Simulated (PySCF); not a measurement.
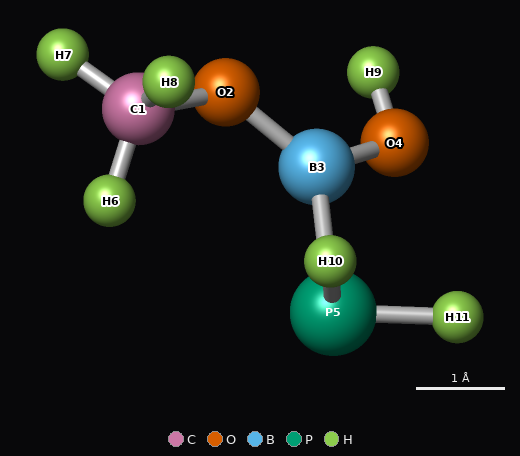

The structure as given in the input (ball-and-stick view, seen at a tilt; atoms are numbered from 1 in the order of the input). Bond lengths as drawn: B–O 1.36 Å, B–P 1.94 Å, C–H 1.10 Å, C–O 1.40 Å, H–O 0.97 Å and H–P 1.42 to 1.43 Å.

**Two runs on CH$_{6}$BO$_{2}$P**

System: CH$_{6}$BO$_{2}$P, SMILES COB(O)P.
Method of run A: GIAO HF/pcSseg-2 NMR shielding, non-relativistic, gas phase (PySCF 2.14.0).

The geometry comes from this level: PBE0-D3(BJ)/def2-SVP. Text and figures count atoms from 1; the logs count them from 0 in places.

**Input file, run A**
```
{"job": {"kind": "nmr", "xc": "HF", "basis": "pcSseg-2", "pop": false}, "charge": 0, "multiplicity": 1}
C      1.540940     0.079236     0.652192
O      0.502985     0.914421     0.215373
B     -0.720548     0.459210    -0.164172
O     -1.652379     1.366162    -0.547924
P     -1.238648    -1.410619    -0.051415
H      1.176406    -0.709507     1.333135
H      2.275641     0.691431     1.194296
H      2.051845    -0.401538    -0.199058
H     -1.306748     2.265564    -0.481891
H     -0.170428    -1.915272    -0.852987
H     -2.186183    -1.360532    -1.112351
```

The first line tells a small driver script what to run in PySCF; the rest is the geometry in Å.

Command:
```bash
OMP_NUM_THREADS=1 python <driver script> task.json out
```

Hardware: 1 CPU thread, shared host.

**Output (run A)**
```
final grid: 88992 points
cycle   1  E = -556.5965715909  dE =  6.712e-01  |g| = 6.734e-01  |ddm| = 2.117e+00
cycle   2  E = -556.6800855000  dE = -8.351e-02  |g| = 3.701e-01  |ddm| = 4.962e-01
cycle   3  E = -556.7036614684  dE = -2.358e-02  |g| = 6.485e-02  |ddm| = 1.803e-01
cycle   4  E = -556.7052601149  dE = -1.599e-03  |g| = 1.434e-02  |ddm| = 8.582e-02
cycle   5  E = -556.7053723580  dE = -1.122e-04  |g| = 4.471e-03  |ddm| = 2.414e-02
cycle   6  E = -556.7053863338  dE = -1.398e-05  |g| = 1.594e-03  |ddm| = 1.023e-02
cycle   7  E = -556.7053879011  dE = -1.567e-06  |g| = 5.619e-04  |ddm| = 3.454e-03
cycle   8  E = -556.7053880708  dE = -1.697e-07  |g| = 1.935e-04  |ddm| = 1.049e-03
cycle   9  E = -556.7053880909  dE = -2.017e-08  |g| = 4.432e-05  |ddm| = 3.452e-04
cycle  10  E = -556.7053880924  dE = -1.475e-09  |g| = 1.206e-05  |ddm| = 1.098e-04
cycle  11  E = -556.7053880925  dE = -1.015e-10  |g| = 3.802e-06  |ddm| = 3.463e-05
converged SCF energy = -556.7053880925

GIAO shielding tensors (ppm)
atom      isotropic    diamagn.    paramagn.     s11        s22        s33       span
  0 C      140.674     236.285     -95.610    116.877    120.436    184.709     67.832
  1 O      242.546     393.850    -151.304     75.513    318.803    333.321    257.808
  2 B       77.375     195.825    -118.450     55.400     81.363     95.364     39.964
  3 O      223.722     386.318    -162.595    119.764    269.290    282.113    162.349
  4 P      585.542     964.738    -379.197    530.460    589.763    636.401    105.940
  5 H       28.421      30.553      -2.131     24.137     28.289     32.838      8.701
  6 H       28.174      28.475      -0.301     23.979     26.257     34.286     10.307
  7 H       28.368      30.208      -1.840     24.928     26.300     33.875      8.947
  8 H       27.813      31.646      -3.833     20.815     23.553     39.070     18.256
  9 H       29.831      30.996      -1.164     24.827     28.572     36.095     11.267
 10 H       29.736      29.788      -0.052     24.823     27.310     37.077     12.254
```

For run B the input was changed thus:
```diff
-"xc": "HF"
+"xc": "BP86"
```

How does run B compare with run A?

The total energies belong to different methods, so their difference says nothing on which is more stable or more accurate. The HOMO goes from −9.97 to −6.27 eV. The LUMO goes from 2.53 to −0.59 eV. The dipole moment goes from 2.11 to 2.03 D. Of all shieldings, the largest change is that of O2, by −52.0 ppm. The method changes from HF to BP86. Exact exchange removes part of the self-interaction error of semilocal functionals, which pushes filled and empty levels apart. The SCF takes 14 iterations against 11.

**Output (run B)**
```
coarse grid: 9688 points
cycle   1  E = -558.4312301507  dE =  4.794e-01  |g| = 9.780e-01  |ddm| = 2.180e+00
cycle   2  E = -557.8670524204  dE =  5.642e-01  |g| = 1.953e+00  |ddm| = 1.753e+00
cycle   3  E = -558.5958663359  dE = -7.288e-01  |g| = 1.564e-01  |ddm| = 1.399e+00
cycle   4  E = -558.6008715817  dE = -5.005e-03  |g| = 7.053e-02  |ddm| = 1.727e-01
cycle   5  E = -558.6020698332  dE = -1.198e-03  |g| = 1.586e-02  |ddm| = 6.343e-02
cycle   6  E = -558.6021206065  dE = -5.077e-05  |g| = 6.066e-03  |ddm| = 1.698e-02
cycle   7  E = -558.6021275566  dE = -6.950e-06  |g| = 2.709e-03  |ddm| = 5.550e-03
final grid: 88992 points
cycle   8  E = -558.6057830181  dE = -1.194e-04  |g| = 1.045e-02  |ddm| = 4.305e-02
cycle   9  E = -558.6057094000  dE =  7.362e-05  |g| = 2.305e-02  |ddm| = 1.513e-02
cycle  10  E = -558.6058011363  dE = -9.174e-05  |g| = 1.996e-03  |ddm| = 1.081e-02
cycle  11  E = -558.6058020022  dE = -8.659e-07  |g| = 5.966e-04  |ddm| = 1.598e-03
cycle  12  E = -558.6058020691  dE = -6.686e-08  |g| = 2.228e-04  |ddm| = 4.244e-04
cycle  13  E = -558.6058020782  dE = -9.166e-09  |g| = 4.874e-05  |ddm| = 1.444e-04
cycle  14  E = -558.6058020787  dE = -4.643e-10  |g| = 1.363e-05  |ddm| = 4.920e-05
converged SCF energy = -558.6058020787

GIAO shielding tensors (ppm)
atom      isotropic    diamagn.    paramagn.     s11        s22        s33       span
  0 C      121.754     241.872    -120.118     92.746     96.698    175.817     83.072
  1 O      190.498     391.903    -201.404      6.681    270.846    293.969    287.288
  2 B       59.182     197.426    -138.243     39.114     59.715     78.719     39.605
  3 O      188.809     385.192    -196.383     81.518    239.276    245.633    164.116
  4 P      559.164     967.368    -408.204    498.721    577.148    601.623    102.902
  5 H       27.545      30.605      -3.060     23.667     26.954     32.016      8.350
  6 H       27.511      28.709      -1.197     23.668     25.784     33.082      9.413
  7 H       27.591      30.239      -2.648     24.428     25.433     32.914      8.486
  8 H       27.363      31.971      -4.608     22.221     23.164     36.705     14.484
  9 H       29.398      30.362      -0.964     24.601     28.109     35.485     10.884
 10 H       29.300      29.322      -0.021     24.692     26.987     36.222     11.530
```

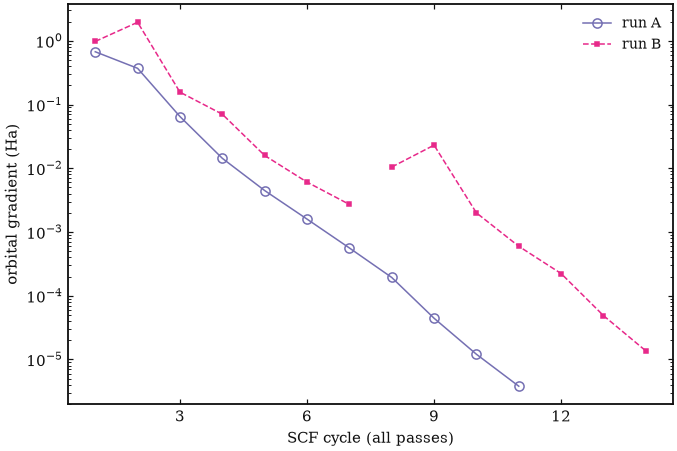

Convergence of the two runs: orbital gradient against the SCF cycle. A break in a curve parts two SCF passes (coarse and final grid). Run A takes 11 cycles in all, and run B takes 14.

**The two runs side by side**

| quantity | run A | run B |
| --- | --- | --- |
| outcome | converged | converged |
| total energy (hartree) | −556.705388 | −558.605802 |
| HOMO (eV) | −9.97 | −6.27 |
| LUMO (eV) | 2.53 | −0.59 |
| dipole moment (D) | 2.11 | 2.03 |
| shielding of C1 (ppm) | 140.7 | 121.8 |
| shielding of O2 (ppm) | 242.5 | 190.5 |
| shielding of B3 (ppm) | 77.4 | 59.2 |
| shielding of O4 (ppm) | 223.7 | 188.8 |
| shielding of P5 (ppm) | 585.5 | 559.2 |
| shielding of H6 (ppm) | 28.4 | 27.5 |
| shielding of H8 (ppm) | 28.4 | 27.6 |
| SCF iterations | 11 | 14 |
| basis functions | 271 | 271 |
| wall time (shared host) | 17 s | 39 s |

Hardware used for the timed runs behind this: one thread of Arm Neoverse V1. The machines were shared with other jobs.
